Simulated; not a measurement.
# Rb on Al(100): the work function

The potential energy of an electron, averaged over planes parallel to the surface, for a clean slab of Al(100) and one with Rb on its upper face (LDA). Zero is each slab's Fermi level.

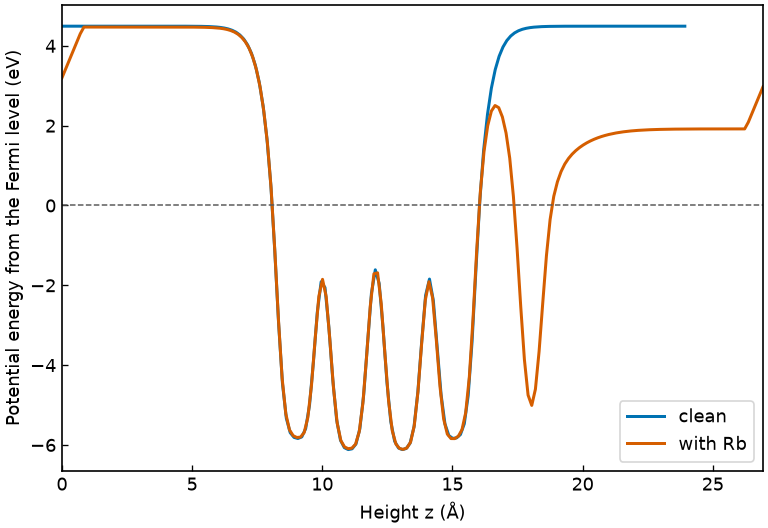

There is one Rb atom to 32.8 Å² of surface. Rb lowers the work function of the covered face from 4.49 to 1.92 eV; the bare lower face of the same slab stays at 4.47 eV. A drop means that the layer carries a dipole with its positive end outwards, of 0.47 e Å for each adsorbate. The slopes at the cell's edges are the counter-step of the dipole correction.

Values given without a source come from calculations.

Run times and hardware (LDA, cutoff 420 eV), all on 2 threads of Arm Neoverse N1, shared host:

| run | formula | atoms | k-mesh | wall time |
| --- | --- | --- | --- | --- |
| relaxation of atoms | Al | 4 | 10×10×1 | 15 s |
| relaxation of atoms and DOS | RbAl16 | 17 | 5×5×1 | 2.8 min |
